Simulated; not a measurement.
**MgBiS3 (built on the sites of a database entry of BaBiO3): following an unstable mode**

Aim: this structure of MgBiS3 (built on the sites of a database entry of BaBiO3) is to be tested for unstable modes, and one is followed downhill.

Main program and level: unnamed code; DFT RPBE, scalar-relativistic, plane waves, PAW.

The structure was built from a prototype and need not be the compound's stable phase.

## 1. Starting point

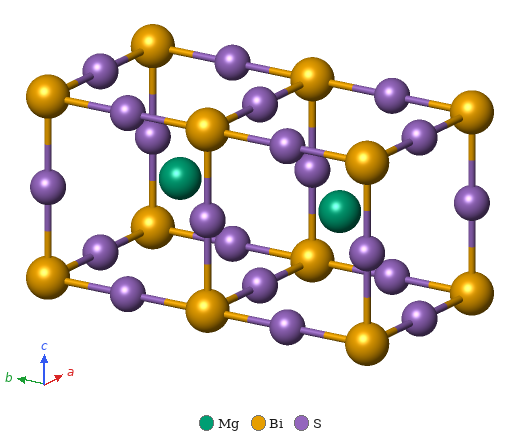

The cell as given, from a free direction (magnesium teal, bismuth orange, sulfur purple). 1×2×1 cells are drawn. Some periodic images of atoms are drawn too.

## 2. Phonons on a q mesh

The cell comes from relaxations at this level that are not shown. Stability and thermal properties need the whole zone. Linear response on a 2×2×2 q mesh gives force constants as far as a supercell of that size would.

The input, input.yaml:

```yaml
crystal:
  lattice:
    - [5.2242540258, 0.0, 0.0]
    - [0.0, 5.2242540258, 0.0]
    - [0.0, 0.0, 5.2242540258]
  atoms:
    - { symbol: Mg, position: [0.5, 0.5, 0.5] }
    - { symbol: Bi, position: [0.0, 0.0, 0.0] }
    - { symbol: S, position: [0.0, 0.5, 0.0] }
    - { symbol: S, position: [0.5, 0.0, 0.0] }
    - { symbol: S, position: [0.0, 0.0, 0.5] }
kpoints:
  mp_grid: { grid: [8, 8, 8] }
hamiltonian:
  xc: rpbe
scf:
  occupations: { method: methfessel_paxton, width: 0.2 }
output:
  eigenvalues: true
phonons:
  method: dfpt
  qmesh: [2, 2, 2]
  temperatures: { t_max: 1000, t_step: 50 }
  qpath:
    path:
      - [[0.0, 0.0, 0.0], [0.0, 0.5, 0.0], [0.5, 0.5, 0.0], [0.0, 0.0, 0.0], [0.5, 0.5, 0.5], [0.0, 0.5, 0.0]]
      - [[0.5, 0.5, 0.5], [0.5, 0.5, 0.0]]
    npoints: 10
```

On the command line:

```
> dft run input.yaml --threads 8 --pin off --max-ram 14336MiB --backend cpu --events-out ev --progress --plain --runs-dir out
```

Numbers of over 12 decimals in the logs are rounded to 6 here.

The log of the run:

```text
Engine: dft, x86_64-unknown-linux-gnu
Pseudopotentials: kind: paw
Pseudopotential: Mg, paw, valence charge 10, recommended cutoff 420 eV (normal), Mg.paw
Pseudopotential: Bi, paw, valence charge 15, recommended cutoff 420 eV (normal), Bi.paw
Pseudopotential: S, paw, valence charge 6, recommended cutoff 420 eV (normal), S.paw
Functional definition: RPBE
  parameter kappa = 0.804
  parameter beta = 0.066725
  exchange = rpbe_x(kappa = kappa, mu = beta*pi^2/3)
  correlation = pbe_c(beta = beta)
Crystal: 5 atoms, lattice volume = 142.585 Å³
Basis set: ecut = 420 eV, 2801 PW (Γ), exchange–correlation on 72×72×72 points (8 copies of the dense FFT grid, shifted against one another)
Bands: 27, of which v1, the nominal top of the filled ones, is band 22 counted from 1 (21 counted from 0)
Symmetry: 48 space group operations
k-points: 35 of 512
Non-local potential: Mg, projectors of the file, l = 0: 3, l = 1: 2, l = 2: 1
Non-local potential: Bi, projectors of the file, l = 0: 2, l = 1: 2, l = 2: 2, l = 3: 2
Non-local potential: S, projectors of the file, l = 0: 2, l = 1: 2, l = 2: 2
PAW form: soft (Blöchl's): semilocal exchange-correlation on the pseudo side does not see the compensation charge
PAW frozen core: Mg, regenerated for the run's functional, and the local potential with it (the file was generated under x = pbe(κ = 0.804, μ = 0.219515), c = pbe(β = 0.066725))
PAW frozen core: Bi, regenerated for the run's functional, and the local potential with it (the file was generated under x = pbe(κ = 0.804, μ = 0.219515), c = pbe(β = 0.066725))
PAW frozen core: S, regenerated for the run's functional, and the local potential with it (the file was generated under x = pbe(κ = 0.804, μ = 0.219515), c = pbe(β = 0.066725))
PAW one-centre angular grid: Mg, 110 points (default); XC on 64 Gauss nodes
PAW one-centre angular grid: Bi, 590 points (default); XC on 64 Gauss nodes
PAW one-centre angular grid: S, 110 points (default); XC on 64 Gauss nodes
Initial density: superposition of atomic densities (neutral atoms: chi_scale 0, normalization atom), corrected by the library's trained network
Initial wavefunctions: pseudopotential atomic-orbital guess
Functional: x = rpbe, c = pbe(β = 0.066725)
SCF iter   1: F=—  HF=-17054.264198 eV  |F-HF|=—  |Δ(HF+E_count)|=         —  Δρ=3.57e-3  dr2=6.80e-2  ethr=1.77e-3  ⟨swp⟩=6.4  Hψ=4465  notcnv=0
preconditioner: auto → Kerker (q_TF=auto, 2.234 Å⁻¹)  [metal: Δε(μ)=0.018 eV  Ē_g=8.273 eV  σ=0.200 eV  W_gap=0.07  n_scr=26 (ndim 8)  ℏωp=15.5 eV  f_vac=0.006  D(μ)=3.83/eV (n_scr^D=26)]
SCF iter   2: F=—  HF=-17054.255197 eV  |F-HF|=—  |Δ(HF+E_count)|=   9.00e-3  S|Δr|=    0.00e0  Δρ=2.49e-3  dr2=3.62e-2  ethr=1.58e-4  ⟨swp⟩=1.0  Hψ=1225  notcnv=0  defer=4
SCF iter   3: F=—  HF=-17054.247191 eV  |F-HF|=—  |Δ(HF+E_count)|=   8.01e-3  S|Δr|=    0.00e0  Δρ=6.61e-4  dr2=1.88e-3  ethr=8.41e-5  ⟨swp⟩=2.0  Hψ=1098  notcnv=0  defer=4
SCF iter   4: F=—  HF=-17054.246718 eV  |F-HF|=—  |Δ(HF+E_count)|=   4.74e-4  S|Δr|=    0.00e0  Δρ=2.70e-4  dr2=1.60e-4  ethr=4.38e-6  ⟨swp⟩=2.2  Hψ=1595  notcnv=0  defer=4
SCF iter   5: F=—  HF=-17054.246693 eV  |F-HF|=—  |Δ(HF+E_count)|=   2.43e-5  S|Δr|=    0.00e0  Δρ=7.05e-5  dr2=1.07e-5  ethr=3.71e-7  ⟨swp⟩=2.2  Hψ=1560  notcnv=0  defer=4
SCF iter   6: F=—  HF=-17054.246687 eV  |F-HF|=—  |Δ(HF+E_count)|=   6.16e-6  S|Δr|=    0.00e0  Δρ=2.98e-5  dr2=2.77e-6  ethr=2.50e-8  ⟨swp⟩=2.6  Hψ=1759  notcnv=0  defer=4
SCF iter   7: F=—  HF=-17054.246703 eV  |F-HF|=—  |Δ(HF+E_count)|=   1.61e-5  S|Δr|=    0.00e0  Δρ=7.72e-6  dr2=2.08e-7  ethr=6.43e-9  ⟨swp⟩=2.4  Hψ=1417  notcnv=0  defer=10
SCF iter   8: F=—  HF=-17054.246703 eV  |F-HF|=—  |Δ(HF+E_count)|=   1.85e-7  S|Δr|=    0.00e0  Δρ=2.80e-6  dr2=2.50e-8  ethr=4.83e-10  ⟨swp⟩=2.0  Hψ=1355  notcnv=0  defer=10
SCF iter   9: F=—  HF=-17054.246703 eV  |F-HF|=—  |Δ(HF+E_count)|=   2.64e-8  S|Δr|=    0.00e0  Δρ=8.73e-7  dr2=3.94e-9  ethr=5.82e-11  ⟨swp⟩=2.1  Hψ=1273  notcnv=0  defer=10
SCF iter  10: F=—  HF=-17054.246703 eV  |F-HF|=—  |Δ(HF+E_count)|=   1.63e-9  S|Δr|=    0.00e0  Δρ=2.82e-7  dr2=2.00e-10  ethr=9.17e-12  ⟨swp⟩=2.0  Hψ=1164  notcnv=0  defer=10
SCF iter  11: F=-17054.246703 eV  HF=-17054.246703 eV  |F-HF|=7.28e-12  |Δ(HF+E_count)|=  4.22e-10  S|Δr|=    0.00e0  Δρ=6.24e-8  dr2=9.32e-12  ethr=1.00e-12  ⟨swp⟩=9.5  Hψ=5705  notcnv=0
SCF 1 converged in 11 iterations: F = -17054.246703 eV  dr2 = 9.32e-12
  greatest PAW one-centre occupation: 1.000 electrons in one spin orbital (limit 2), on the Mg atom at site 0 (counted from 0), in its partial waves of l = 0
phonons: the bands overlap, so this run is a metal and interpolates without the dipole-dipole term. If the crystal is really an insulator or semiconductor, its LO-TO splitting is missing
NSCF: frozen V_eff on 35 k-points
NSCF: frozen V_eff on 125 k-points
DFPT response loops at q = (0, 0, 0) (fractional): preconditioner auto → Kerker (q_TF=auto, 2.234 Å⁻¹) (partly filled bands, converged f_vac=0.003); β = 1.00, the filter's whole step (`scf.mixing.beta` (0.50) is not read by the response loops under this deck's `scf.mixing.preconditioner`; to damp them name `kerker` or `kerker_dos`, under which they read `scf.mixing.beta`, and type it under 1.00, their step now; both keys bind the ground state too); Broyden in place of MSR1
NSCF: frozen V_eff on 250 k-points
DFPT response loops at q = (0, 0, -0.5) (fractional): mixed as the last ones told, above
NSCF: frozen V_eff on 250 k-points
DFPT response loops at q = (0, -0.5, -0.5) (fractional): mixed as the last ones told, above
NSCF: frozen V_eff on 250 k-points
DFPT response loops at q = (-0.5, -0.5, -0.5) (fractional): mixed as the last ones told, above
SCF converged after 11 iterations
Stability not checked: this state was not tested for a lower state beside it, because cold or Methfessel-Paxton smearing, or corrected tetrahedra, fill the levels in a way that the test cannot read (fill_not_monotonic; see scf.lower_state_search)
Free energy (F): -17054.246703 eV
Harris-Foulkes:  -17054.246703 eV  (|F-HF|=7.28e-12)
Internal energy: -17054.237570 eV  (E = F + TS)
E sigma→0 (E₀):  -17054.244420 eV
Entropy (-TS):   -0.009133 eV (-1.827 meV/atom)
Fermi energy:    4.631095 eV
--- Per-component energies (eV) ---
  E_band       = -578.438482
  E_kinetic    = 691.296880
  E_local      = -4107.198559  (includes V_loc(G=0)·N_el)
  E_nonlocal   = 743.953650
  E_hartree    = 1432.661360
  E_xc         = -468.279930
  E_vxc        = -437.808162  (∫ρ·V_xc dr)
  E_paw        = -12788.097897  (= ΣΔE_a)
  E_vpaw       = -334.004559  (= ΣTr[D̂ρ^β])
  E_aug_tail   = -0.000426  (compensation charges beyond the density's cutoff)
  E_ewald      = -2558.495293
  E_core_change = -0.077355  (= ΣΔE_core)
  E_smearing   = -0.009133  (= −TS)
  E_closure    = -0.000000  (closes the sum)
  Σ components = -17054.246703   (vs F -17054.246703, Δ=0.00e0)
--- Band table (eV; the first three rows and the last of 35) ---
  k-point 0: bands = [... 18 lower, 3.7167, 3.8471, 3.8471, 3.8471, 4.3013, 10.3506, 10.3506, 10.4770, ... 1 higher]
  k-point 1: bands = [... 18 lower, 3.6744, 3.7968, 3.8206, 3.8206, 4.7603, 9.7230, 10.0644, 10.0644, ... 1 higher]
  k-point 2: bands = [... 18 lower, 3.5141, 3.6815, 3.8177, 3.8177, 5.4357, 8.8637, 9.7686, 9.7686, ... 1 higher]
  k-point 34: bands = [... 18 lower, 4.3775, 4.7918, 4.7918, 4.7918, 6.3789, 6.3789, 6.3789, 6.9061, ... 1 higher]
--- Phonons (Γ-DFPT): 4 representative perturbations + reference (Σ response iterations 12) ---
  ASR residual: 3.257e-5 → 0.000e0 eV/Å²; symmetrization residual: 4.395e-6 eV/Å²
  ASR residual per site (eV/Å²): 2.03e-5 8.40e-7 3.26e-5 3.26e-5 3.26e-5
  Γ frequencies (cm⁻¹): -192.88 -192.88 -192.88 -178.11 -178.11 -178.11 0.00 0.00 0.00 26.49 26.49 26.49 265.80 265.80 265.80
--- Phonons (arbitrary-q DFPT): 4 irreducible q on the 2×2×2 mesh ---
  q = [0.0000, 0.0000, 0.0000] (star 1, of the zone-centre solve; hermiticity 1.17e-6, symmetrization 4.34e-12): -192.88 -192.88 -192.88 -178.11 -178.11 -178.11 0.00 0.00 0.00 26.49 26.49 26.49 265.80 265.80 265.80
  q = [0.0000, 0.0000, -0.5000] (star 3, 9 solved perturbations in 975 linear systems a pass and spin channel, the states on 125 of 512 k-point pairs; hermiticity 5.70e-7, symmetrization 3.78e-8): -183.09 -183.09 -172.37 -127.75 -127.75 -121.72 -105.71 -57.79 -57.79 32.39 32.39 116.66 270.96 270.96 332.58
  q = [0.0000, -0.5000, -0.5000] (star 3, 9 solved perturbations in 975 linear systems a pass and spin channel, the states on 125 of 512 k-point pairs; hermiticity 1.22e-6, symmetrization 2.34e-8): -186.60 -186.60 -171.69 -140.56 -119.41 -119.41 -40.26 4.74 4.74 43.82 123.17 123.17 277.60 320.83 335.97
  q = [-0.5000, -0.5000, -0.5000] (star 1, 4 solved perturbations in 350 linear systems a pass and spin channel, the states on 125 of 512 k-point pairs; hermiticity 9.96e-7, symmetrization 8.62e-8): -191.55 -191.55 -191.55 -172.99 -172.99 -172.99 106.89 106.89 106.89 125.64 125.64 125.64 320.11 320.11 341.03
  sum rule: each row above includes the acoustic sum rule's correction from the zone centre's row sums; it moved no ω² by more than (0.53 cm⁻¹)²
  mesh force constants: q→R imaginary residual 5.23e-18; ASR residual 3.257e-5 → 0.000e0 eV/Å²; symmetrization residual 1.421e-14 eV/Å²
  interpolated dispersion: 62 rows × 15 modes
  density of states and harmonic sums: on the 12×12×12 q-mesh, interpolated from the force constants of a 2×2×2 supercell (no non-analytic term)
  largest difference from the sums on the solved wave vectors: F 1.01e-1 eV, S 1.43e-4 and C_V 2.47e-5 eV/K
  zero-point energy: 0.076269 eV/cell   skipped modes (ω ≤ 0): 634, of them read as no rigid motion or as one in doubt: 631 (7.587e0 modes/cell left out, lowest -192.88 cm⁻¹)   left out of the sums: 5.06e-1 of the cell's modes: C_V's classical limit lies that fraction below 3 k_B per atom; for a crystal, a wire or a layer, F and S can be off by more, and a phonons.interpolated_qmesh denser along its periods is the remedy for the sampling
```

The job ended after 86 s (8 threads of Intel Xeon Platinum 8488C (Sapphire Rapids), shared host; peak memory 1.6 GiB; 10 min of CPU time).

This step gave:

| Property | Result |
| --- | --- |
| volume per atom | 28.52 Å³ |
| gap on the k-mesh | 0 eV |
| sum-rule residual before enforcement | 3.26e-5 eV/Å² |
| lowest frequency on the path | -192.9 cm⁻¹ |
| point group | m-3m |
| highest frequency on the path or at a solved wavevector | 341.0 cm⁻¹ |
| highest optical mode at the zone centre (no LO-TO term) | 265.8 cm⁻¹ |
| lowest optical zone-centre mode | -192.9 cm⁻¹ |
| lowest mode on the q mesh (acoustic modes at Γ apart) | -192.9 cm⁻¹ |

Frequencies (cm⁻¹) solved at each irreducible wavevector; negative means imaginary. Frequencies by wavevector, by row:

```csv
q in reciprocal lattice units,star,mode 1,mode 2,mode 3,mode 4,mode 13,mode 14,mode 15
0 0 0,1,-192.9,-192.9,-192.9,-178.1,265.8,265.8,265.8
0 0 -0.5,3,-183.1,-183.1,-172.4,-127.8,271,271,332.6
0 -0.5 -0.5,3,-186.6,-186.6,-171.7,-140.6,277.6,320.8,336
-0.5 -0.5 -0.5,1,-191.6,-191.6,-191.6,-173,320.1,320.1,341
```

Interpolated from a 2×2×2 q mesh. Phonon branches along the path, in cm⁻¹:

```csv
point,branch 1,branch 2,branch 3,branch 4,branch 12,branch 13,branch 14,branch 15
Γ,-193,-193,-193,-178,26,266,266,266
X,-183,-183,-172,-128,117,271,271,333
M,-187,-187,-172,-141,123,278,321,336
Γ,-193,-193,-193,-178,26,266,266,266
R,-192,-192,-192,-173,126,320,320,341
X,-183,-183,-172,-128,117,271,271,333
jump to R,-192,-192,-192,-173,126,320,320,341
M,-187,-187,-172,-141,123,278,321,336
```

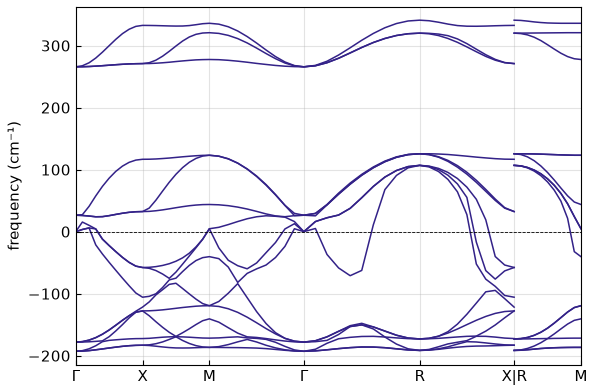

Phonon branches along the path.

Symmetry leaves 4 wavevectors to solve. The lowest mode among them, the acoustic zeros apart, lies at Γ and is imaginary, 192.9i cm⁻¹, so the energy falls along it.

## 3. The mode frozen in, largest atomic shift 0 Å

The mode followed lies at q = (-0.5, -0.5, -0.5) with frequency 191.5i cm⁻¹ and is 3-fold degenerate, one of the unstable modes though not the softest. At small amplitude the distorted cell has space group no. 166 by a symmetry search on the positions. The undistorted cell that holds it gives the zero of energy on the same k mesh.

System of this step: MgBiS3 (built on the sites of a database entry of BaBiO3). It takes space group Pm-3m (No. 221, cubic). Conventional cell: a = 5.224 Å, b = 5.224 Å, c = 5.224 Å, α = 90.00°, β = 90.00°, γ = 90.00°. Nearest to Mg lie 12 S at 3.69 Å. Nearest to Bi lie 6 S at 2.61 Å. Nearest to S lie 2 Bi at 2.61 Å. Farther neighbours and most contacts between anions are not listed.

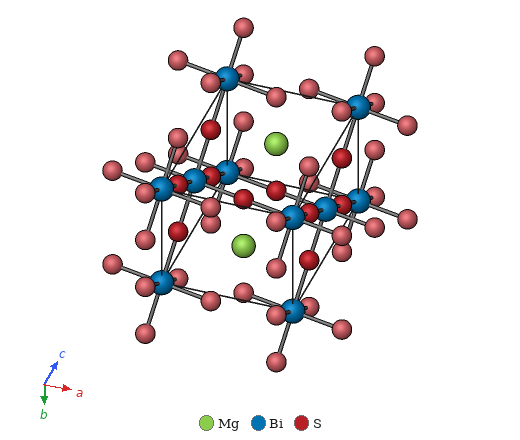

The cell of this step (magnesium green, bismuth blue, sulfur red). Some periodic images of atoms are drawn too.

The input, input.yaml:

```yaml
crystal:
  lattice:
    - [5.2242540258, 5.2242540258, 0.0]
    - [5.2242540258, 0.0, 5.2242540258]
    - [5.2242540258, 0.0, -5.2242540258]
  atoms:
    - { symbol: Mg, position: [0.5, 0.25, 0.75] }
    - { symbol: Mg, position: [0.5, 0.75, 0.25] }
    - { symbol: Bi, position: [0.0, 0.0, 0.0] }
    - { symbol: Bi, position: [0.0, 0.5, 0.5] }
    - { symbol: S, position: [0.5, 0.75, 0.75] }
    - { symbol: S, position: [0.5, 0.25, 0.25] }
    - { symbol: S, position: [0.0, 0.25, 0.25] }
    - { symbol: S, position: [0.0, 0.75, 0.75] }
    - { symbol: S, position: [0.0, 0.75, 0.25] }
    - { symbol: S, position: [0.0, 0.25, 0.75] }
kpoints:
  mp_grid: { grid: [8, 8, 8] }
hamiltonian:
  xc: rpbe
scf:
  occupations: { method: methfessel_paxton, width: 0.2 }
output:
  forces: true
  stress: true
  eigenvalues: true
```

The log of the run:

```text
[...]
Crystal: 10 atoms, lattice volume = 285.169 Å³
Basis set: ecut = 420 eV, 5601 PW (Γ), exchange–correlation on 100×100×100 points (8 copies of the dense FFT grid, shifted against one another)
Bands: 53, of which v1, the nominal top of the filled ones, is band 43 counted from 1 (42 counted from 0)
Symmetry: 96 space group operations
[...]
k-points: 29 of 512
[...]
k-point 0: bands = [... 39 lower, 3.8488, 4.2984, 4.3739, 4.7938, 4.7938, 4.7938, 6.3837, 6.3837, ... 6 higher]
  k-point 1: bands = [... 39 lower, 3.8788, 4.5143, 4.6624, 4.6875, 4.6875, 4.7498, 5.6746, 6.7846, ... 6 higher]
  k-point 2: bands = [... 39 lower, 3.9664, 4.5208, 4.5208, 4.6293, 4.6590, 4.9834, 5.2019, 7.6342, ... 6 higher]
  k-point 28: bands = [... 39 lower, 3.6081, 4.2826, 4.2826, 4.8338, 4.8338, 5.7284, 5.7284, 7.6347, ... 6 higher]
[key lines of the parts left out:]
SCF converged after 8 iterations
Free energy (F): -34108.462704 eV
Fermi energy:    4.629351 eV
P = ⅓ Tr σ = 0.0585 GPa (0.585 kbar)
```

Elapsed: 2.6 s, on 8 threads; peak memory 1.2 GiB.

This step gave:

| Quantity | Value |
| --- | --- |
| pressure | 0.05846 GPa |
| energy from the undistorted cell | 0 meV/atom |

The run ends at a pressure of 0.06 GPa.

## 4. The mode frozen in, largest atomic shift 0.6 Å

The atoms are moved along the unstable eigenvector, the largest shift by 0.6 Å, with the cell fixed.

The input, input.yaml:

```yaml
crystal:
  lattice:
    - [5.2242540258, 5.2242540258, 0.0]
    - [5.2242540258, 0.0, 5.2242540258]
    - [5.2242540258, 0.0, -5.2242540258]
  atoms:
    - { symbol: Mg, position: [0.4336919377, 0.2831540312, 0.7168459688] }
    - { symbol: Mg, position: [0.5663080623, 0.7168459688, 0.2831540312] }
    - { symbol: Bi, position: [0.0, 0.0, 0.0] }
    - { symbol: Bi, position: [0.0, 0.5, 0.5] }
    - { symbol: S, position: [0.5, 0.75, 0.7272468229] }
    - { symbol: S, position: [0.5, 0.25, 0.2727531771] }
    - { symbol: S, position: [-0.0227531771, 0.2727531771, 0.25] }
    - { symbol: S, position: [0.0227531771, 0.7272468229, 0.75] }
    - { symbol: S, position: [-0.0227531771, 0.75, 0.25] }
    - { symbol: S, position: [0.0227531771, 0.25, 0.75] }
kpoints:
  mp_grid: { grid: [8, 8, 8] }
hamiltonian:
  xc: rpbe
scf:
  occupations: { method: methfessel_paxton, width: 0.2 }
output:
  forces: true
  stress: true
  eigenvalues: true
```

The log of the run:

```text
[...]
Crystal: 10 atoms, lattice volume = 285.169 Å³
Basis set: ecut = 420 eV, 5601 PW (Γ), exchange–correlation on 100×100×100 points (8 copies of the dense FFT grid, shifted against one another)
Bands: 53, of which v1, the nominal top of the filled ones, is band 43 counted from 1 (42 counted from 0)
Symmetry: 12 space group operations
[...]
k-points: 65 of 512
[...]
k-point 0: bands = [... 39 lower, 3.8268, 4.6658, 4.6658, 4.7983, 4.8581, 5.1217, 6.3765, 6.4075, ... 6 higher]
  k-point 1: bands = [... 39 lower, 3.8505, 4.5540, 4.6207, 4.7609, 5.0312, 5.2275, 5.6120, 6.7621, ... 6 higher]
  k-point 2: bands = [... 39 lower, 3.9237, 4.3814, 4.4998, 4.6179, 4.8044, 5.4314, 5.5657, 7.5812, ... 6 higher]
  k-point 64: bands = [... 39 lower, 3.9273, 4.0811, 4.1707, 4.1707, 4.5135, 5.9765, 6.1555, 8.1750, ... 6 higher]
[key lines of the parts left out:]
SCF converged after 6 iterations
Free energy (F): -34109.895496 eV
Fermi energy:    4.660479 eV
P = ⅓ Tr σ = 0.5387 GPa (5.387 kbar)
```

It took 4.9 s on 8 threads; peak memory 1.5 GiB.

Numbers from this step:

| Item | Value |
| --- | --- |
| pressure | 0.5387 GPa |
| energy from the undistorted cell | -143.4 meV/atom |

The energy, extrapolated to zero smearing, is -143.40 meV/atom against the undistorted cell.

The run ends at a pressure of 0.54 GPa, with forces up to 1.7 eV/Å.

## 5. Energy along the mode, all amplitudes (two of the runs are shown above)

An imaginary frequency means negative curvature, so the energy should fall and then rise again as anharmonic terms take over.

This step gave:

| Property | Result |
| --- | --- |
| depth at the lowest point sampled | 143.4 meV/atom |
| largest atomic shift at that point | 0.6 Å |

Energy from the parent against largest atomic shift:

```csv
largest atomic shift (Å),energy from the parent (meV/atom)
0.000,0
0.040,-0.689
0.080,-2.75
0.140,-8.42
0.220,-20.7
0.320,-43.5
0.450,-84.1
0.600,-143
```

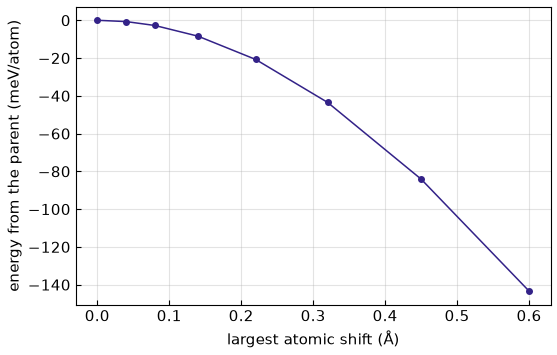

Energy from the parent against largest atomic shift.

Displacement at unit largest shift by atom:

```csv
atom,x (Å),y (Å),z (Å),size
Mg1,-0.577,-0.577,0.577,0.999
Mg2,0.577,0.577,-0.577,0.999
Bi3,0.000,0.000,0.000,0.000
Bi4,0.000,0.000,0.000,0.000
S5,-0.198,0.000,0.198,0.280
S6,0.198,0.000,-0.198,0.280
S7,0.000,-0.198,0.198,0.280
S8,0.000,0.198,-0.198,0.280
S9,-0.198,-0.198,0.000,0.280
S10,0.198,0.198,0.000,0.280
```

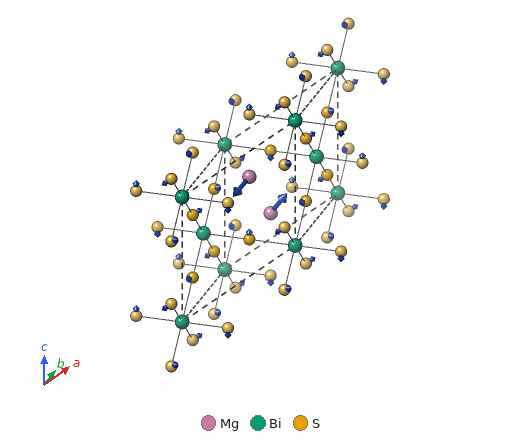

Displacement at unit largest shift as arrows, the longest 0.999 Å. Some periodic images of atoms are drawn too.

The lowest of the steps tried is the last one, at 0.6 Å, 143 meV/atom below the parent; the bottom of the well need not coincide with a step.

(Part 1 of 2 ends here.)

[Logs are printed without paths, hosts, clocks, repeated set-up lines and the standing remarks that a program may print on its own settings, such as how far it seeks lower states.]

[Hosts, paths, dates, database ids (printed as entryN), source tags and the programs' standing remarks are cut or masked in the printed files.]
